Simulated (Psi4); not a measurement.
# Property calculation, with input and output: BSiH4F

BSiH4F, computed with HF/cc-pwCVQZ, RHF (Psi4 1.11).

The geometry comes from this level: PBE0-D4/def2-TZVP.

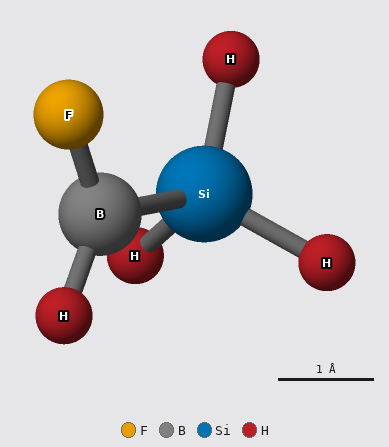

**Figure 1.** The input geometry (ball-and-stick view, seen at a tilt).

### The input (bfh4si.inp)
```
memory 1600 mb

molecule {
  F     -1.379400    -1.601500     0.571800
  B     -0.186700    -1.168700     0.204000
  Si     0.146300     0.805600    -0.161100
  H      0.673400    -2.004900     0.107300
  H      0.733100     0.954500    -1.522300
  H      1.152900     1.303800     0.818800
  H     -1.078400     1.642900    -0.064200
  units angstrom
  symmetry c1
}

set basis cc-pwCVQZ
set puream true
set scf_type df

e, wfn = energy('scf', return_wfn=True)
oeprop(wfn, 'DIPOLE', 'QUADRUPOLE', 'MULLIKEN_CHARGES', 'LOWDIN_CHARGES', title='SCF')
```

Launched with:
```bash
psi4 -i bfh4si.inp -o bfh4si.out -n 1
```

### What the program printed
```
Psi4 1.11 release

   => Loading Basis Set <=

    Name: CC-PWCVQZ
    Role: ORBITAL
    Keyword: BASIS

         ---------------------------------------------------------
                                   SCF
                              RHF Reference
                        1 Threads,   1525 MiB Core
         ---------------------------------------------------------

  ==> Geometry <==

    Molecular point group: c1
    Full point group: C1

    Geometry (in Angstrom), charge = 0, multiplicity = 1:

       Center              X                  Y                   Z               Mass
    ------------   -----------------  -----------------  -----------------  -----------------
         F           -1.013748472848    -1.297656041866     0.443824267924    18.998403162730
         B            0.178951527152    -0.864856041866     0.076024267924    11.009305360000
         SI           0.511951527152     1.109443958134    -0.289075732076    27.976926534650
         H            1.039051527152    -1.701056041866    -0.020675732076     1.007825032230
         H            1.098751527152     1.258343958134    -1.650275732076     1.007825032230
         H            1.518551527152     1.607643958134     0.690824267924     1.007825032230
         H           -0.712748472848     1.946743958134    -0.192175732076     1.007825032230

  Running in c1 symmetry.

  Rotational constants: A =      1.19146  B =      0.14518  C =      0.13546 [cm^-1]
  Rotational constants: A =  35719.04791  B =   4352.24282  C =   4061.09727 [MHz]
  Nuclear repulsion =   88.522540681025205

  Charge       = 0
  Multiplicity = 1
  Electrons    = 32
  Nalpha       = 16
  Nbeta        = 16

  ==> Algorithm <==

  SCF Algorithm Type is DF.
  DIIS enabled.
  MOM disabled.
  Fractional occupation disabled.
  Guess Type is SAD.
  Energy threshold   = 1.00e-06
  Density threshold  = 1.00e-06
  Integral threshold = 1.00e-12

  ==> Primary Basis <==

  Basis Set: CC-PWCVQZ
    Blend: CC-PWCVQZ
    Number of shells: 117
    Number of basis functions: 397
    Number of Cartesian functions: 487
    Spherical Harmonics?: true
    Max angular momentum: 4

   => Loading Basis Set <=

    Name: (CC-PWCVQZ AUX)
    Role: JKFIT
    Keyword: DF_BASIS_SCF

  ==> Integral Setup <==

  DFHelper Memory: AOs need 0.617 GiB; user supplied 1.118 GiB.
  SCF_SUBTYPE=INCORE selected. In-core MEM_DF algorithm will be used.
  Using in-core AOs.

  ==> MemDFJK: Density-Fitted J/K Matrices <==

    J tasked:                   Yes
    K tasked:                   Yes
    wK tasked:                   No
    Memory [MiB]:              1144
    Algorithm:                 Core
    Schwarz Cutoff:           1E-12
    Mask sparsity (%):      13.2962
    Fitting Condition:        1E-10

   => Auxiliary Basis Set <=

  Basis Set: (CC-PWCVQZ AUX)
    Blend: CC-PVQZ-JKFIT
    Number of shells: 148
    Number of basis functions: 564
    Number of Cartesian functions: 739
    Spherical Harmonics?: true
    Max angular momentum: 5

  Minimum eigenvalue in the overlap matrix is 4.6414029156E-05.
  Reciprocal condition number of the overlap matrix is 6.2000405784E-06.
    Using symmetric orthogonalization.

  ==> Pre-Iterations <==

  SCF Guess: Superposition of Atomic Densities via on-the-fly atomic UHF (no occupation information).

   -------------------------
    Irrep   Nso     Nmo
   -------------------------
     A        397     397
   -------------------------
    Total     397     397
   -------------------------

  ==> Iterations <==

                           Total Energy        Delta E     RMS |[F,P]|

   @DF-RHF iter SAD:  -414.51081350098099   -4.14511e+02   0.00000e+00
   @DF-RHF iter   1:  -415.42911756466179   -9.18304e-01   8.50409e-04 ADIIS/DIIS
   @DF-RHF iter   2:  -415.47704633123237   -4.79288e-02   4.66603e-04 ADIIS/DIIS
   @DF-RHF iter   3:  -415.48746717261179   -1.04208e-02   9.80267e-05 DIIS
   @DF-RHF iter   4:  -415.48919727078777   -1.73010e-03   3.01039e-05 DIIS
   @DF-RHF iter   5:  -415.48939830246479   -2.01032e-04   5.84511e-06 DIIS
   @DF-RHF iter   6:  -415.48940686022138   -8.55776e-06   1.13227e-06 DIIS
   @DF-RHF iter   7:  -415.48940718295455   -3.22733e-07   2.67484e-07 DIIS
  Energy and wave function converged.

  ==> Post-Iterations <==

    Orbital Energies [Eh]
    ---------------------

    Doubly Occupied:

       1A    -68.767330     2A    -26.308532     3A     -7.667960
       4A     -6.116726     5A     -4.223032     6A     -4.222957
       7A     -4.222774     8A     -1.622409     9A     -0.799145
      10A     -0.731822    11A     -0.700499    12A     -0.678726
      13A     -0.587722    14A     -0.485972    15A     -0.484948
      16A     -0.417953

    Virtual:

      17A      0.063098    18A      0.105062    19A      0.121738
      20A      0.143170    21A      0.145309    22A      0.163933
      23A      0.187091    24A      0.198694    25A      0.206071
      26A      0.222134    27A      0.248344    28A      0.276762
      29A      0.296843    30A      0.315635    31A      0.334028
      32A      0.340366    33A      0.350101    34A      0.389693
      35A      0.428008    36A      0.448636    37A      0.457614
      38A      0.498881    39A      0.533392    40A      0.541405
      41A      0.559835    42A      0.593626    43A      0.618708
      44A      0.654725    45A      0.679950    46A      0.713559
      47A      0.747970    48A      0.749939    49A      0.784081
      50A      0.794083    51A      0.802601    52A      0.814075
      53A      0.816456    54A      0.838710    55A      0.853436
      56A      0.884774    57A      0.910237    58A      0.918805
      59A      0.926756    60A      0.948874    61A      0.965329
      62A      0.991863    63A      1.006681    64A      1.027474
      65A      1.033200    66A      1.084973    67A      1.087740
      68A      1.104842    69A      1.111338    70A      1.132190
      71A      1.173808    72A      1.183355    73A      1.214166
      74A      1.233779    75A      1.242402    76A      1.293897
      77A      1.298075    78A      1.364397    79A      1.405658
      80A      1.422500    81A      1.447976    82A      1.463074
      83A      1.467684    84A      1.509271    85A      1.554568
      86A      1.582935    87A      1.620246    88A      1.648699
      89A      1.662179    90A      1.770570    91A      1.825395
      92A      1.874741    93A      1.886216    94A      1.926473
      95A      1.943666    96A      1.976396    97A      1.992475
      98A      2.027713    99A      2.042046   100A      2.073400
     101A      2.105533   102A      2.232761   103A      2.245486
     104A      2.248869   105A      2.256197   106A      2.298683
     107A      2.328944   108A      2.338268   109A      2.347844
     110A      2.372536   111A      2.374645   112A      2.402747
     113A      2.432172   114A      2.452817   115A      2.461823
     116A      2.505506   117A      2.511499   118A      2.520091
     119A      2.550560   120A      2.575439   121A      2.587013
     122A      2.622228   123A      2.654904   124A      2.658859
     125A      2.670626   126A      2.699697   127A      2.716490
     128A      2.740663   129A      2.771142   130A      2.801057
     131A      2.855256   132A      2.864820   133A      2.893567
     134A      2.920092   135A      2.929228   136A      2.937060
     137A      3.012149   138A      3.017168   139A      3.060875
     140A      3.079495   141A      3.116439   142A      3.142334
     143A      3.185674   144A      3.235727   145A      3.290525
     146A      3.380375   147A      3.423523   148A      3.435650
     149A      3.454688   150A      3.511318   151A      3.515825
     152A      3.558888   153A      3.585475   154A      3.616171
     155A      3.695682   156A      3.715616   157A      3.721878
     158A      3.740327   159A      3.769173   160A      3.818131
     161A      3.826962   162A      3.875620   163A      3.889499
     164A      3.909354   165A      3.954456   166A      4.016732
     167A      4.035493   168A      4.045042   169A      4.134182
     170A      4.203306   171A      4.284566   172A      4.293460
     173A      4.409367   174A      4.448330   175A      4.493072
     176A      4.551887   177A      4.577143   178A      4.682857
     179A      4.724342   180A      4.725274   181A      4.805316
     182A      4.860981   183A      4.868568   184A      4.935553
     185A      4.953476   186A      5.078989   187A      5.225222
     188A      5.310165   189A      5.377793   190A      5.556898
     191A      5.573195   192A      5.574658   193A      5.656139
     194A      5.735188   195A      5.786482   196A      5.927547
     197A      5.935712   198A      6.019995   199A      6.026498
     200A      6.075805   201A      6.077951   202A      6.116161
     203A      6.123228   204A      6.170861   205A      6.183300
     206A      6.210097   207A      6.260959   208A      6.313721
     209A      6.353935   210A      6.366676   211A      6.389438
     212A      6.409108   213A      6.459816   214A      6.465140
     215A      6.521199   216A      6.563116   217A      6.606373
     218A      6.664280   219A      6.679292   220A      6.761234
     221A      6.816969   222A      6.888745   223A      6.980050
     224A      7.020741   225A      7.058153   226A      7.100529
     227A      7.137819   228A      7.170473   229A      7.254310
     230A      7.468003   231A      7.497217   232A      7.548387
     233A      7.556433   234A      7.561426   235A      7.579884
     236A      7.675096   237A      7.679048   238A      7.800480
     239A      7.917767   240A      7.996623   241A      8.002402
     242A      8.063846   243A      8.186600   244A      8.214561
     245A      8.219533   246A      8.231095   247A      8.291052
     248A      8.331494   249A      8.388898   250A      8.428743
     251A      8.487754   252A      8.527921   253A      8.532401
     254A      8.535666   255A      8.610550   256A      8.624148
     257A      8.635174   258A      8.703978   259A      8.783356
     260A      8.792418   261A      8.843054   262A      8.876937
     263A      9.032007   264A      9.039004   265A      9.058304
     266A      9.131033   267A      9.233037   268A      9.251664
     269A      9.283123   270A      9.291222   271A      9.349765
     272A      9.474989   273A      9.493818   274A      9.542303
     275A      9.557212   276A      9.600342   277A      9.620559
     278A      9.626917   279A      9.654238   280A      9.720897
     281A      9.986487   282A     10.209251   283A     10.732038
     284A     10.759213   285A     10.797583   286A     10.873092
     287A     11.066710   288A     11.461618   289A     11.616974
     290A     11.947954   291A     11.960251   292A     11.962248
     293A     12.027545   294A     12.034448   295A     12.173962
     296A     12.220455   297A     12.263154   298A     12.394847
     299A     12.436063   300A     12.445437   301A     12.495411
     302A     12.543598   303A     12.877628   304A     13.131652
     305A     13.334191   306A     13.699753   307A     14.130700
     308A     14.673904   309A     15.252988   310A     15.271084
     311A     15.501967   312A     15.555449   313A     15.649647
     314A     15.667312   315A     15.720612   316A     15.752338
     317A     15.904207   318A     16.073928   319A     16.110572
     320A     16.338707   321A     16.431407   322A     16.490664
     323A     16.498621   324A     16.575720   325A     16.618023
     326A     16.708555   327A     16.743345   328A     16.796407
     329A     17.043314   330A     17.161550   331A     17.189278
     332A     17.276002   333A     17.622041   334A     19.519471
     335A     20.476720   336A     30.979623   337A     30.997538
     338A     31.000229   339A     31.066742   340A     31.104236
     341A     31.116954   342A     31.296425   343A     32.082797
     344A     32.092927   345A     32.125657   346A     32.824082
     347A     33.627762   348A     33.822545   349A     36.063960
     350A     36.287369   351A     36.950286   352A     47.258376
     353A     48.986425   354A     49.018104   355A     49.300529
     356A     49.365567   357A     49.384566   358A     51.429576
     359A     51.475640   360A     51.613971   361A     51.730727
     362A     52.076970   363A     55.825961   364A     55.843307
     365A     56.082180   366A     56.360721   367A     56.565838
     368A     64.292058   369A     64.911447   370A     65.283239
     371A     65.287975   372A     65.391326   373A     65.408187
     374A     65.554873   375A     65.596350   376A     65.663475
     377A     94.673655   378A     94.694712   379A     94.728099
     380A    112.081258   381A    112.637455   382A    112.823927
     383A    113.969384   384A    114.137766   385A    114.646606
     386A    179.327510   387A    179.355561   388A    179.444663
     389A    179.512766   390A    179.781011   391A    207.591830
     392A    254.544942   393A    268.294479   394A    368.235470
     395A    368.365650   396A    368.767818   397A    841.992860

    Final Occupation by Irrep:
              A
    DOCC [    16 ]
    NA   [    16 ]
    NB   [    16 ]

  @DF-RHF Final Energy:  -415.48940718295455

   => Energetics <=

    Nuclear Repulsion Energy =             88.5225406810252053
    One-Electron Energy =                -751.9470202821490830
    Two-Electron Energy =                 247.9350724181692840
    Total Energy =                       -415.4894071829545510

Computation Completed

Properties will be evaluated at   0.000000,   0.000000,   0.000000 [a0]

Properties computed using the SCF density matrix

 Multipole Moments:

 ------------------------------------------------------------------------------------
     Multipole            Electronic (a.u.)      Nuclear  (a.u.)        Total (a.u.)
 ------------------------------------------------------------------------------------

 L = 1.  Multiply by 2.5417464519 to convert [e a0] to [Debye]
 Dipole X            :         -3.2818932            3.5563679            0.2744748
 Dipole Y            :         -4.9464965            4.9902124            0.0437159
 Dipole Z            :          1.5126856           -1.5964849           -0.0837993
 Magnitude           :                                                    0.2902926

 ------------------------------------------------------------------------------------

	total time  =          7 seconds =       0.12 minutes

Properties will be evaluated at   0.000000,   0.000000,   0.000000 [a0]

Properties computed using the SCF density matrix

 Multipole Moments:

 ------------------------------------------------------------------------------------
     Multipole            Electronic (a.u.)      Nuclear  (a.u.)        Total (a.u.)
 ------------------------------------------------------------------------------------

 L = 1.  Multiply by 2.5417464519 to convert [e a0] to [Debye]
 Dipole X            :         -3.2818932            3.5563679            0.2744748
 Dipole Y            :         -4.9464965            4.9902124            0.0437159
 Dipole Z            :          1.5126856           -1.5964849           -0.0837993
 Magnitude           :                                                    0.2902926

 L = 2.  Multiply by 1.3450342976 to convert [e a0^2] to [Debye ang]
 Quadrupole XX       :        -86.3773931           64.9201916          -21.4572015
 Quadrupole XY       :        -71.3719313           70.3008757           -1.0710556
 Quadrupole XZ       :         24.6753066          -23.9329618            0.7423448
 Quadrupole YY       :       -189.3015972          167.7634675          -21.5381298
 Quadrupole YZ       :         40.9959561          -40.3783134            0.6176426
 Quadrupole ZZ       :        -41.5779998           22.1749996          -19.4030001
 Traceless XX        :         19.3749369          -20.0326946           -0.6577577
 Traceless YY        :        -83.5492672           82.8105812           -0.7386859
 Traceless ZZ        :         64.1743303          -62.7778866            1.3964437

 ------------------------------------------------------------------------------------
  Mulliken Charges: (a.u.)
   Center  Symbol    Alpha    Beta     Spin     Total
       1     F     4.66644  4.66644  0.00000 -0.33288
       2     B     2.30533  2.30533  0.00000  0.38934
       3    SI     6.80654  6.80654  0.00000  0.38693
       4     H     0.53565  0.53565  0.00000 -0.07129
       5     H     0.56246  0.56246  0.00000 -0.12493
       6     H     0.56229  0.56229  0.00000 -0.12458
       7     H     0.56129  0.56129  0.00000 -0.12258

   Total alpha = 16.00000, Total beta = 16.00000, Total charge =  0.00000

  Lowdin Charges: (a.u.)
   Center  Symbol    Alpha    Beta     Spin     Total
       1     F     4.17236  4.17236  0.00000  0.65528
       2     B     2.85953  2.85953  0.00000 -0.71905
       3    SI     6.77411  6.77411  0.00000  0.45178
       4     H     0.53968  0.53968  0.00000 -0.07936
       5     H     0.55063  0.55063  0.00000 -0.10125
       6     H     0.55021  0.55021  0.00000 -0.10041
       7     H     0.55349  0.55349  0.00000 -0.10699

  Total alpha = 16.00000, Total beta = 16.00000, Total charge =  0.00000

    Psi4 run time: 0:00:07.35
```

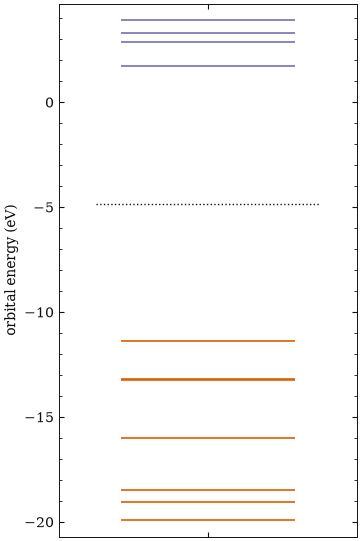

**Figure 2.** Orbital energies near the frontier; the dotted line parts filled from empty levels, and levels within 0.02 eV of each other stand side by side. Highest filled −11.37 eV, lowest empty 1.72 eV, 13.09 eV apart.

### Results in brief

```json
{"quantity": "outcome", "value": "converged"}
{"quantity": "total energy", "value": "−415.489407 hartree"}
{"quantity": "basis functions", "value": "397"}
{"quantity": "HOMO", "value": "−11.37 eV"}
{"quantity": "LUMO", "value": "1.72 eV"}
{"quantity": "dipole moment", "value": "0.74 D"}
{"quantity": "hardware", "value": "1 thread of Intel Xeon (Sapphire Rapids), 16 GiB of memory available, shared host"}
{"quantity": "wall time", "value": "8.4 s"}
{"quantity": "peak memory", "value": "1.1 GiB"}
```
